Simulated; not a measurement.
# Hg2PS3: one candidate structure, part 3 of 4

Where does Hg2PS3 go from the start given, Li3CeBi2 type (P-3m1, No. 164)?

DFT PBE, scalar-relativistic, plane waves, PAW. The steps go on from the part before.

**4. The relaxation**

input.yaml

```yaml
crystal:
  lattice:
    - [3.8190760475, 0.0, 0.0]
    - [-1.9095380238, 3.3074168761, 0.0]
    - [0.0, 0.0, 9.3688344607]
  atoms:
    - { symbol: Hg, position: [0.3333333333, 0.6666666667, 0.1677737634] }
    - { symbol: Hg, position: [0.6666666667, 0.3333333333, 0.8322262366] }
    - { symbol: P, position: [0.0, 0.0, 0.0] }
    - { symbol: S, position: [0.3333333333, 0.6666666667, 0.6532775177] }
    - { symbol: S, position: [0.6666666667, 0.3333333333, 0.3467224823] }
    - { symbol: S, position: [0.0, 0.0, 0.5] }
basis:
  ecutwfc: 420
kpoints:
  mp_grid: { grid: [12, 12, 4] }
hamiltonian:
  xc: pbe
scf:
  occupations: { method: gaussian, width: 0.1 }
output:
  forces: true
  stress: true
  eigenvalues: true
relax:
  adjacent_minimum: "off"
  f_tol: 0.01
  max_steps: 80
  cell: { stress_tol: 0.05 }
```

Started as:

```
dft run input.yaml --threads 1 --pin off --max-ram 2560MiB --backend cpu --events-out ev --progress --plain --runs-dir out
```

The program printed:

```text
Warning: RAYON_NUM_THREADS=1 ignored (pool sized by the plan → 1); use --threads N
Engine: dft, x86_64-unknown-linux-gnu
Pseudopotentials: kind: paw
Pseudopotential: Hg, paw, valence charge 20, recommended cutoff 420 eV (normal), Hg.paw
Pseudopotential: P, paw, valence charge 5, recommended cutoff 420 eV (normal), P.paw
Pseudopotential: S, paw, valence charge 6, recommended cutoff 420 eV (normal), S.paw
Functional definition: PBE
  parameter kappa = 0.804
  parameter beta = 0.06672455060314922
  exchange = pbe_x(kappa = kappa, mu = beta*pi^2/3)
  correlation = pbe_c(beta = beta)
Crystal: 6 atoms, lattice volume = 118.340 Å³
Basis set: ecut = 420 eV, 2287 PW (Γ), exchange–correlation on 54×54×128 points (8 copies of the dense FFT grid, shifted against one another)
Bands: 38, of which v1, the nominal top of the filled ones, is band 32 counted from 1 (31 counted from 0)
Symmetry: 12 space group operations
Space group: P-3m1 (ITA 164), of the structure as read, at distance tolerance 4.9e-5 Å
k-points: 69 of 576
Non-local potential: Hg, projectors of the file, l = 0: 3, l = 1: 2, l = 2: 2, l = 3: 1
Non-local potential: P, projectors of the file, l = 0: 2, l = 1: 2, l = 2: 2
Non-local potential: S, projectors of the file, l = 0: 2, l = 1: 2, l = 2: 2
PAW form: soft (Blöchl's): semilocal exchange-correlation on the pseudo side does not see the compensation charge
PAW one-centre angular grid: Hg, 590 points (default); XC on 64 Gauss nodes
PAW one-centre angular grid: P, 110 points (default); XC on 64 Gauss nodes
PAW one-centre angular grid: S, 110 points (default); XC on 64 Gauss nodes
Initial density: superposition of atomic densities (neutral atoms: chi_scale 0, normalization atom), corrected by the library's trained network
Initial wavefunctions: pseudopotential atomic-orbital guess
Functional: x = pbe(κ = 0.804, μ = 0.2195149727645171), c = pbe(β = 0.06672455060314922)
SCF iter   1: F=—  HF=-31086.175679 eV  |F-HF|=—  |Δ(HF+E_count)|=         —  Δρ=3.40e-3  dr2=3.09e-2  ethr=1.77e-3  ⟨swp⟩=7.2  Hψ=10644  notcnv=0
preconditioner: auto → Kerker (q_TF=auto, 2.456 Å⁻¹)  [metal: Δε(μ)=0.005 eV  Ē_g=9.096 eV  σ=0.100 eV  W_gap=0.03  n_scr=36 (ndim 8)  ℏωp=23.4 eV  f_vac=0.000  D(μ)=3.52/eV (n_scr^D=24)]
SCF iter   2: F=—  HF=-31086.173420 eV  |F-HF|=—  |Δ(HF+E_count)|=   2.26e-3  Δρ=2.05e-3  dr2=1.25e-2  ethr=4.91e-5  ⟨swp⟩=2.0  Hψ=3767  notcnv=0  defer=2
SCF iter   3: F=—  HF=-31086.171651 eV  |F-HF|=—  |Δ(HF+E_count)|=   1.77e-3  Δρ=2.85e-4  dr2=3.60e-4  ethr=1.99e-5  ⟨swp⟩=2.0  Hψ=2969  notcnv=0  defer=2
SCF iter   4: F=—  HF=-31086.171635 eV  |F-HF|=—  |Δ(HF+E_count)|=   1.65e-5  Δρ=9.46e-5  dr2=3.28e-5  ethr=5.71e-7  ⟨swp⟩=2.4  Hψ=3554  notcnv=0  defer=2
SCF iter   5: F=—  HF=-31086.171623 eV  |F-HF|=—  |Δ(HF+E_count)|=   1.21e-5  Δρ=3.54e-5  dr2=4.30e-6  ethr=5.20e-8  ⟨swp⟩=2.4  Hψ=3874  notcnv=0  defer=2
SCF iter   6: F=—  HF=-31086.171623 eV  |F-HF|=—  |Δ(HF+E_count)|=   4.81e-7  Δρ=1.03e-5  dr2=3.28e-7  ethr=6.83e-9  ⟨swp⟩=2.0  Hψ=3859  notcnv=0  defer=2
SCF iter   7: F=-31086.171623 eV  HF=-31086.171623 eV  |F-HF|=1.95e-8  |Δ(HF+E_count)|=   6.88e-8  Δρ=4.82e-6  dr2=4.34e-8  ethr=1.59e-10  ⟨swp⟩=10.3  Hψ=12065  notcnv=0
SCF 1 converged in 7 iterations: F = -31086.171623 eV  dr2 = 4.34e-8
relax step   1: F+E_penalty+E_count = -31086.17162327 eV  Δ(F+E_penalty+E_count) = +0.000e0 eV  max|allowed force component| = 1.884e-1 eV/Å  Δτ_max = 0.0000 Å  P = +0.328 GPa  Ω = 118.340 Å³  (7 SCF iters, dr2 threshold 1.00e-7 eV, accepted)
Crystal: 6 atoms, lattice volume = 119.477 Å³
Initial density: handed on by an earlier stage of this run
Initial wavefunctions: those handed on with the density
iter 1 solved again at ethr=2.50e-5 eV; its pass at ethr=3.10e-3 eV (dr2=1.58e-2 eV) is discarded
SCF iter   1: F=—  HF=-31086.182485 eV  |F-HF|=—  |Δ(HF+E_count)|=         —  Δρ=2.02e-3  dr2=1.51e-2  ethr=2.50e-5  ⟨swp⟩=2.0  Hψ=12832  notcnv=0
preconditioner: auto → Kerker (q_TF=auto, 2.452 Å⁻¹)  [metal: Δε(μ)=0.009 eV  Ē_g=9.056 eV  σ=0.100 eV  W_gap=0.05  n_scr=36 (ndim 8)  ℏωp=23.3 eV  f_vac=0.000  D(μ)=3.47/eV (n_scr^D=24)]
SCF iter   2: F=—  HF=-31086.181356 eV  |F-HF|=—  |Δ(HF+E_count)|=   1.13e-3  Δρ=1.09e-3  dr2=5.58e-3  ethr=2.39e-5  ⟨swp⟩=1.5  Hψ=2700  notcnv=0
SCF iter   3: F=—  HF=-31086.180767 eV  |F-HF|=—  |Δ(HF+E_count)|=   5.88e-4  Δρ=1.63e-4  dr2=2.06e-4  ethr=8.86e-6  ⟨swp⟩=1.7  Hψ=2843  notcnv=0
SCF iter   4: F=—  HF=-31086.180622 eV  |F-HF|=—  |Δ(HF+E_count)|=   1.45e-4  Δρ=6.18e-5  dr2=1.86e-5  ethr=3.27e-7  ⟨swp⟩=1.9  Hψ=3007  notcnv=0
SCF iter   5: F=—  HF=-31086.180621 eV  |F-HF|=—  |Δ(HF+E_count)|=   1.40e-6  Δρ=2.55e-5  dr2=1.38e-6  ethr=2.95e-8  ⟨swp⟩=2.5  Hψ=3819  notcnv=0
SCF iter   6: F=-31086.180621 eV  HF=-31086.180621 eV  |F-HF|=1.19e-8  |Δ(HF+E_count)|=   1.47e-7  Δρ=6.96e-6  dr2=1.02e-7  ethr=9.52e-10  ⟨swp⟩=7.4  Hψ=10987  notcnv=0
SCF 2 converged in 6 iterations: F = -31086.180621 eV  dr2 = 1.02e-7
relax step   2: F+E_penalty+E_count = -31086.18062083 eV  Δ(F+E_penalty+E_count) = -8.998e-3 eV  max|allowed force component| = 5.304e-2 eV/Å  Δτ_max = 0.0391 Å  P = -0.339 GPa  Ω = 119.477 Å³  energy of the carried Pulay correction = -2.044e-4 eV  (6 SCF iters, dr2 threshold 6.00e-7 eV, accepted)
Crystal: 6 atoms, lattice volume = 118.883 Å³
iter 1 solved again at ethr=3.78e-5 eV; its pass at ethr=3.10e-3 eV (dr2=2.38e-2 eV) is discarded
SCF iter   1: F=—  HF=-31086.183653 eV  |F-HF|=—  |Δ(HF+E_count)|=         —  Δρ=1.43e-3  dr2=2.38e-2  ethr=3.78e-5  ⟨swp⟩=1.0  Hψ=9560  notcnv=0
preconditioner: auto → Kerker (q_TF=auto, 2.454 Å⁻¹)  [metal: Δε(μ)=0.011 eV  Ē_g=9.070 eV  σ=0.100 eV  W_gap=0.06  n_scr=36 (ndim 8)  ℏωp=23.3 eV  f_vac=0.000  D(μ)=3.39/eV (n_scr^D=24)]
SCF iter   2: F=—  HF=-31086.182771 eV  |F-HF|=—  |Δ(HF+E_count)|=   8.82e-4  Δρ=8.33e-4  dr2=9.92e-3  ethr=3.78e-5  ⟨swp⟩=1.0  Hψ=2622  notcnv=0
SCF iter   3: F=—  HF=-31086.182106 eV  |F-HF|=—  |Δ(HF+E_count)|=   6.65e-4  Δρ=1.71e-4  dr2=2.03e-4  ethr=1.57e-5  ⟨swp⟩=1.1  Hψ=2631  notcnv=0
SCF iter   4: F=—  HF=-31086.181954 eV  |F-HF|=—  |Δ(HF+E_count)|=   1.53e-4  Δρ=7.40e-5  dr2=1.11e-5  ethr=3.22e-7  ⟨swp⟩=2.0  Hψ=3130  notcnv=0
SCF iter   5: F=—  HF=-31086.181953 eV  |F-HF|=—  |Δ(HF+E_count)|=   3.66e-7  Δρ=2.77e-5  dr2=1.54e-6  ethr=1.76e-8  ⟨swp⟩=2.7  Hψ=4820  notcnv=0
SCF iter   6: F=-31086.181954 eV  HF=-31086.181954 eV  |F-HF|=8.08e-9  |Δ(HF+E_count)|=   3.15e-7  Δρ=6.55e-6  dr2=9.76e-8  ethr=5.45e-10  ⟨swp⟩=8.3  Hψ=11877  notcnv=0
SCF 3 converged in 6 iterations: F = -31086.181954 eV  dr2 = 9.76e-8
relax step   3: F+E_penalty+E_count = -31086.18195352 eV  Δ(F+E_penalty+E_count) = -1.333e-3 eV  max|allowed force component| = 2.257e-2 eV/Å  Δτ_max = 0.0103 Å  P = +0.061 GPa  Ω = 118.883 Å³  energy of the carried Pulay correction = -9.784e-5 eV  (6 SCF iters, dr2 threshold 3.44e-7 eV, accepted)
Crystal: 6 atoms, lattice volume = 119.023 Å³
iter 1 solved again at ethr=1.32e-7 eV; its pass at ethr=3.10e-3 eV (dr2=8.29e-5 eV) is discarded
SCF iter   1: F=—  HF=-31086.182204 eV  |F-HF|=—  |Δ(HF+E_count)|=         —  Δρ=3.50e-4  dr2=8.34e-5  ethr=1.32e-7  ⟨swp⟩=3.0  Hψ=13276  notcnv=0
preconditioner: auto → Kerker (q_TF=auto, 2.454 Å⁻¹)  [metal: Δε(μ)=0.005 eV  Ē_g=9.058 eV  σ=0.100 eV  W_gap=0.03  n_scr=36 (ndim 8)  ℏωp=23.3 eV  f_vac=0.000  D(μ)=3.42/eV (n_scr^D=24)]
SCF iter   2: F=—  HF=-31086.182080 eV  |F-HF|=—  |Δ(HF+E_count)|=   1.24e-4  Δρ=1.91e-4  dr2=2.63e-5  ethr=1.32e-7  ⟨swp⟩=1.0  Hψ=2622  notcnv=0
SCF iter   3: F=—  HF=-31086.182075 eV  |F-HF|=—  |Δ(HF+E_count)|=   5.52e-6  Δρ=1.58e-5  dr2=3.91e-7  ethr=4.18e-8  ⟨swp⟩=1.3  Hψ=2744  notcnv=0
SCF iter   4: F=—  HF=-31086.182075 eV  |F-HF|=—  |Δ(HF+E_count)|=   5.04e-8  Δρ=3.07e-6  dr2=5.19e-8  ethr=6.21e-10  ⟨swp⟩=2.0  Hψ=4176  notcnv=0
iter 5 did not close the SCF: its close was put off for the readings that it lacked (scf_convergence_deferred on its scf_iter line)
SCF iter   5: F=-31086.182075 eV  HF=-31086.182075 eV  |F-HF|=7.08e-9  |Δ(HF+E_count)|=   2.64e-9  Δρ=1.38e-6  dr2=1.19e-8  ethr=8.23e-11  ⟨swp⟩=1.6  Hψ=2702  notcnv=0
SCF iter   6: F=-31086.182075 eV  HF=-31086.182075 eV  |F-HF|=5.42e-10  |Δ(HF+E_count)|=  7.06e-10  Δρ=4.25e-7  dr2=8.02e-10  ethr=1.89e-11  ⟨swp⟩=4.7  Hψ=9834  notcnv=0
SCF 4 converged in 6 iterations: F = -31086.182075 eV  dr2 = 8.02e-10
relax step   4: F+E_penalty+E_count = -31086.18207496 eV  Δ(F+E_penalty+E_count) = -1.214e-4 eV  max|allowed force component| = 5.534e-3 eV/Å  Δτ_max = 0.0058 Å  P = +0.004 GPa  Ω = 119.023 Å³  energy of the carried Pulay correction = -1.229e-4 eV  (6 SCF iters, dr2 threshold 3.19e-8 eV, accepted)
Initial wavefunctions: pseudopotential atomic-orbital guess (no wavefunctions were taken with the density)
iter 1 solved again at ethr=3.62e-8 eV; its pass at ethr=3.10e-3 eV (dr2=2.28e-5 eV) is discarded
SCF iter   1: F=—  HF=-31086.182293 eV  |F-HF|=—  |Δ(HF+E_count)|=         —  Δρ=4.64e-5  dr2=7.84e-8  ethr=3.62e-8  ⟨swp⟩=4.9  Hψ=18651  notcnv=0
preconditioner: auto → Kerker (q_TF=auto, 2.454 Å⁻¹)  [metal: Δε(μ)=0.004 eV  Ē_g=9.058 eV  σ=0.100 eV  W_gap=0.02  n_scr=36 (ndim 8)  ℏωp=23.3 eV  f_vac=0.000  D(μ)=3.42/eV (n_scr^D=24)]
SCF iter   2: F=—  HF=-31086.182189 eV  |F-HF|=—  |Δ(HF+E_count)|=   1.04e-4  Δρ=2.35e-5  dr2=1.97e-8  ethr=1.24e-10  ⟨swp⟩=2.6  Hψ=4826  notcnv=0
SCF iter   3: F=—  HF=-31086.182196 eV  |F-HF|=—  |Δ(HF+E_count)|=   6.88e-6  Δρ=1.34e-6  dr2=2.56e-10  ethr=3.13e-11  ⟨swp⟩=2.2  Hψ=4825  notcnv=0
iter 4 did not close the SCF: its close was put off for the readings that it lacked (scf_convergence_deferred on its scf_iter line)
SCF iter   4: F=-31086.182196 eV  HF=-31086.182196 eV  |F-HF|=1.46e-11  |Δ(HF+E_count)|=   1.80e-8  Δρ=1.98e-7  dr2=3.65e-11  ethr=1.00e-12  ⟨swp⟩=1.6  Hψ=2747  notcnv=0
iter 5 did not close the SCF: its close was put off for the readings that it lacked (scf_convergence_deferred on its scf_iter line)
SCF iter   5: F=-31086.182196 eV  HF=-31086.182196 eV  |F-HF|=1.09e-11  |Δ(HF+E_count)|=  2.55e-11  Δρ=5.91e-8  dr2=1.06e-11  ethr=1.00e-12  ⟨swp⟩=1.1  Hψ=2630  notcnv=0
iter 6 did not close the SCF: its close was put off for the readings that it lacked (scf_convergence_deferred on its scf_iter line)
SCF iter   6: F=-31086.182196 eV  HF=-31086.182196 eV  |F-HF|=7.28e-12  |Δ(HF+E_count)|=  3.64e-12  Δρ=3.02e-8  dr2=1.85e-12  ethr=1.00e-12  ⟨swp⟩=1.2  Hψ=2640  notcnv=0
iter 7 did not close the SCF: its close was put off for the readings that it lacked (scf_convergence_deferred on its scf_iter line)
SCF iter   7: F=-31086.182196 eV  HF=-31086.182196 eV  |F-HF|=1.46e-11  |Δ(HF+E_count)|=  7.28e-12  Δρ=1.05e-8  dr2=1.61e-13  ethr=1.00e-12  ⟨swp⟩=1.3  Hψ=2644  notcnv=0
SCF iter   8: F=-31086.182196 eV  HF=-31086.182196 eV  |F-HF|=3.27e-11  |Δ(HF+E_count)|=  2.18e-11  Δρ=3.22e-9  dr2=1.66e-14  ethr=1.00e-12  ⟨swp⟩=4.3  Hψ=8127  notcnv=0
SCF 5 converged in 8 iterations: F = -31086.182196 eV  dr2 = 1.66e-14
relax step   5: F+E_penalty+E_count = -31086.18219555 eV  Δ(F+E_penalty+E_count) = -1.206e-4 eV  max|allowed force component| = 5.525e-3 eV/Å  Δτ_max = 0.0000 Å  P = +0.004 GPa  Ω = 119.023 Å³  stress off target by 1.25e-2 GPa  SCF on the basis re-selected at this cell (its energy is not comparable with the rows above)  (8 SCF iters)
basis re-selected at this cell: Δ(F+E_penalty+E_count) = -1.206e-4 eV, ΔP = -0.000 GPa vs the last step (what re-selecting the basis moved, of the pressure what is left beyond the Pulay correction that the steps carried, after the strain that the cell walked since its last selection, with what the two solves' SCF thresholds leave and, on support functions, any second-order correction that the steps lacked; it is no measure of the basis error at this ecutwfc). This SCF's stress stands 1.25e-2 GPa from its target on what of the cell is left free (relax.cell.stress_tol is 5.00e-2 GPa) and its largest allowed force component is 5.52e-3 eV/Å (relax.f_tol is 1.00e-2 eV/Å): within both
SCF converged after 8 iterations
Free energy (F): -31086.182196 eV
Harris-Foulkes:  -31086.182196 eV  (|F-HF|=3.27e-11)
Internal energy: -31086.165095 eV  (E = F + TS)
E sigma→0 (E₀):  -31086.173645 eV
Entropy (-TS):   -0.017100 eV (-2.850 meV/atom)
Fermi energy:    10.361881 eV
--- Per-component energies (eV) ---
  E_band       = -859.873855
  E_kinetic    = 1586.406601
  E_local      = -7068.978469  (includes V_loc(G=0)·N_el)
  E_nonlocal   = 266.201054
  E_hartree    = 3050.780427
  E_xc         = -789.498904
  E_vxc        = -842.497639  (∫ρ·V_xc dr)
  E_paw        = -22257.253786  (= ΣΔE_a)
  E_vpaw       = -902.568151  (= ΣTr[D̂ρ^β])
  E_aug_tail   = 0.001891  (compensation charges beyond the density's cutoff)
  E_ewald      = -5873.823908
  E_smearing   = -0.017100  (= −TS)
  E_closure    = 0.000000  (closes the sum)
  Σ components = -31086.182196   (vs F -31086.182196, Δ=0.00e0)
--- Forces (eV/Å), atoms counted from 1 ---
  atom   1  Hg    -0.00000000     0.00000000     0.00552464
  atom   2  Hg     0.00000000    -0.00000000    -0.00552464
  atom   3  P      0.00000000    -0.00000000     0.00000000
  atom   4  S     -0.00000000     0.00000000    -0.00196425
  atom   5  S      0.00000000    -0.00000000     0.00196425
  atom   6  S     -0.00000000    -0.00000000     0.00000000
  max |Σ_I F_I| component: 8.10e-18 eV/Å
--- Stress (GPa, compression-positive) ---
       -0.000492       0.000000       0.000000
        0.000000      -0.000492      -0.000000
        0.000000      -0.000000       0.012514
  P = ⅓ Tr σ = 0.0038 GPa (0.038 kbar)
--- Band table (eV; the first three rows and the last of 69) ---
  k-point 0: bands = ["-104.4139", "-104.4139", "-52.8651", "-52.8636", "-52.8582", "-52.8582", "-52.8579", "-52.8579", "-5.3197", "-2.9038", "-1.2682", "0.1935", "2.9547", "3.1092", "3.1092", "3.3869", "3.3869", "3.4819", "3.6073", "3.6073", "3.8236", "3.8236", "5.2693", "6.7988", "6.7988", "6.9666", "8.0078", "8.3577", "8.3577", "9.7626", "10.2791", "10.2791", "11.4578", "11.4578", "11.8042", "14.3881", "15.1243", "15.9184"]
  k-point 1: bands = ["-104.4139", "-104.4139", "-52.8651", "-52.8636", "-52.8582", "-52.8582", "-52.8579", "-52.8579", "-5.3165", "-2.9489", "-1.0991", "0.0137", "3.0185", "3.1086", "3.1086", "3.3877", "3.3877", "3.4685", "3.6066", "3.6066", "3.8241", "3.8241", "5.3263", "6.8066", "6.8066", "6.8757", "8.2114", "8.3231", "8.3231", "9.3716", "10.3967", "10.3967", "11.3349", "11.3349", "12.1789", "14.4418", "14.9885", "16.1576"]
  k-point 2: bands = ["-104.4139", "-104.4139", "-52.8651", "-52.8636", "-52.8582", "-52.8582", "-52.8579", "-52.8579", "-5.3132", "-2.9902", "-0.8649", "-0.2318", "3.0817", "3.1079", "3.1079", "3.3885", "3.3885", "3.4520", "3.6060", "3.6060", "3.8245", "3.8245", "5.3886", "6.7890", "6.8146", "6.8146", "8.2896", "8.2896", "8.6661", "8.7720", "10.5492", "10.5492", "11.1768", "11.1768", "12.5409", "14.4141", "14.9190", "16.5812"]
  k-point 68: bands = ["-104.4139", "-104.4139", "-52.8642", "-52.8642", "-52.8597", "-52.8595", "-52.8595", "-52.8593", "-2.9685", "-2.5311", "-2.5311", "0.0053", "3.1673", "3.1673", "3.2471", "3.3135", "3.3400", "3.3400", "3.6687", "3.8467", "3.8467", "4.4638", "4.6405", "4.6405", "5.8076", "6.6017", "6.6017", "7.3039", "7.3039", "7.7482", "10.3599", "11.1672", "11.1672", "11.6622", "12.6651", "12.6651", "15.8098", "16.7584"]
--- Relaxed structure (4 steps of the walk, 4 accepted, 1 SCFs on fresh bases) ---
  F+E_penalty+E_count = -31086.18219555 eV   max|allowed force component| = 5.525e-3 eV/Å   (the final SCF, on the basis selected at the relaxed cell)
  cell:  # Å, volume = 119.0226 Å³
    - [3.83338583693653, 2.8975696049840818e-11, 4.938852581540581e-19]
    - [-1.9166929184933588, 3.319809517280019, -2.4694262908026276e-19]
    - [1.2115834219295461e-18, -3.307686117695469e-33, 9.352631969928403]
  atoms:
    - { symbol: Hg, position: [0.3333333333333333, 0.6666666666666666, 0.16701630030343187] }
    - { symbol: Hg, position: [0.6666666666666665, 0.33333333333333337, 0.8329836996965682] }
    - { symbol: P, position: [1.1550096816361811e-35, 9.138975112120777e-35, 6.171964731413687e-20] }
    - { symbol: S, position: [0.3333333333333333, 0.6666666666666666, 0.6481725354512315] }
    - { symbol: S, position: [0.6666666666666665, 0.33333333333333337, 0.3518274645487687] }
    - { symbol: S, position: [0.0, 8.653719796392441e-35, 0.5] }
```

Run time: 37 s. Hardware: 1 thread of Intel Xeon 6975P-C (Granite Rapids), shared host; peak memory 0.56 GiB.

Step by step:

```
step  E - E(step 1) (eV/cell)  largest force component (eV/Å)  pressure (GPa)  volume (Å³)
   1                   0.0000                          0.1884            0.33       118.34
   2                  -0.0090                          0.0530           -0.34       119.48
   3                  -0.0103                          0.0226            0.06       118.88
   4                  -0.0105                          0.0055            0.00       119.02
   5                  -0.0106                          0.0055            0.00       119.02
```

Step 1 is the start. Step 5 repeats the geometry before it on a plane-wave basis chosen anew for that cell, so its energy need not be comparable with the rows above.

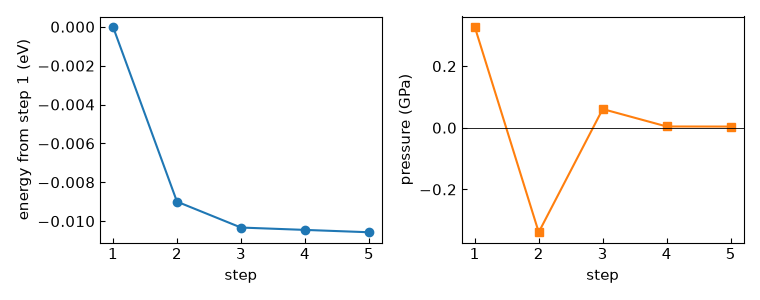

Energy and pressure along the relaxation.

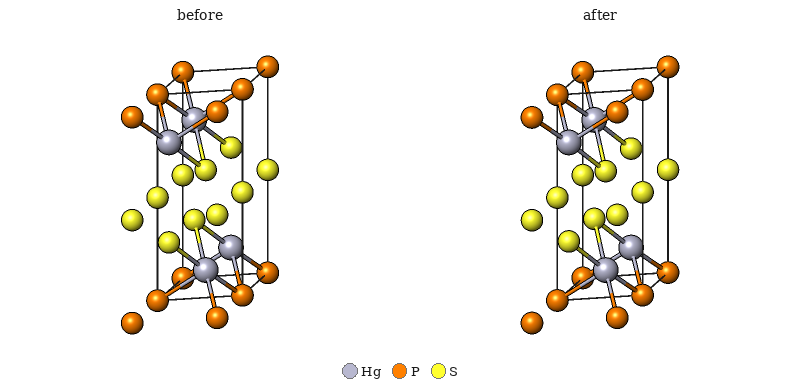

Before and after, at one scale. The change is too small to see at this scale.

|  | before | after | change |
| --- | --- | --- | --- |
| a (Å) | 3.819 | 3.833 | +0.4 % |
| b (Å) | 3.819 | 3.833 | +0.4 % |
| c (Å) | 9.369 | 9.353 | -0.2 % |
| volume (Å³/atom) | 19.72 | 19.84 | +0.6 % |
| shortest distance (Å) | 2.631 | 2.611 | -0.8 % |
| space group (0.01 Å) | P-3m1 | P-3m1 | same |

The run keeps the 12 symmetry operations of the start, so it could not have lowered the symmetry.

(Part 3 of 4 ends here.)
